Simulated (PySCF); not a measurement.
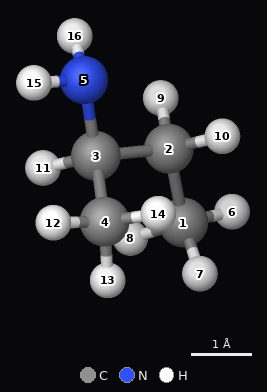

This is the input geometry for a relaxation of C$_{4}$H$_{11}$N. Style: ball-and-stick. Shown from a free direction.

The start comes from MMFF94s.

Theory: PBE0-D3(BJ)/def2-SVP geometry optimisation, gas phase in PySCF 2.14.0, density-fitted response routines.

```xyz
16

C     1.8651   -0.4614   -0.2723
C     0.7898    0.0612    0.6705
C    -0.5148    0.4431   -0.0452
C    -1.1952   -0.7488   -0.7153
N    -1.4393    1.0215    0.9331
H     2.7995   -0.6197    0.2760
H     1.5786   -1.4185   -0.7178
H     2.0624    0.2526   -1.0781
H     1.1921    0.9420    1.1876
H     0.5947   -0.6948    1.4417
H    -0.3009    1.2022   -0.8070
H    -2.1534   -0.4557   -1.1597
H    -0.5785   -1.1528   -1.5242
H    -1.3884   -1.5557    0.0004
H    -2.2886    1.3309    0.4620
H    -1.0229    1.8540    1.3484
```

**What does the optimiser find from here?**

Over 7 geometry steps the energy falls by 4.49 kJ/mol. Largest force component: 0.83 eV/Å at the start, 0.0073 eV/Å at the end. The atom that moves furthest after the best rigid fit is H15 (0.067 Å). By element the largest moves are H 0.067 Å, N 0.032 Å, C 0.026 Å. Among the contacts that change: C3–N5 1.465 → 1.454 Å, C2–C3 1.536 → 1.528 Å, C2–H9 1.098 → 1.105 Å, C3–C4 1.527 → 1.521 Å. Among the angles between lasting bonds that change: N5–C3–H11 108.3° → 112.7°, C3–C2–H10 110.3° → 107.8°, C2–C3–H11 109.3° → 107.0°.

History of the run:

| step | E − E(0), kJ/mol | largest force component, eV/Å |
| --- | --- | --- |
| 0 | 0.00 | 0.8262 |
| 1 | -2.06 | 0.2563 |
| 2 | -3.53 | 0.0841 |
| 3 | -3.88 | 0.0463 |
| 4 | -4.09 | 0.0713 |
| 5 | -4.36 | 0.0717 |
| 6 | -4.46 | 0.0319 |
| 7 | -4.49 | 0.0073 |

The structure at the end:

```xyz
16

C     1.8724   -0.4629   -0.2712
C     0.7864    0.0715    0.6471
C    -0.5207    0.4501   -0.0474
C    -1.1939   -0.7372   -0.7184
N    -1.4277    0.9968    0.9491
H     2.8084   -0.6350    0.2810
H     1.5868   -1.4202   -0.7337
H     2.0951    0.2448   -1.0867
H     1.1644    0.9692    1.1691
H     0.5488   -0.6587    1.4397
H    -0.2647    1.1847   -0.8460
H    -2.1443   -0.4344   -1.1870
H    -0.5647   -1.1724   -1.5081
H    -1.4197   -1.5157    0.0274
H    -2.3000    1.2879    0.5121
H    -1.0264    1.8314    1.3730
```

The end point in the same view:

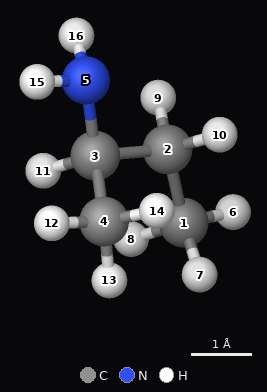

The PBE0-D3(BJ)/def2-SVP geometry optimisation behind this (16 atoms in its input) took 66 s of wall time on one thread (processor not recorded).
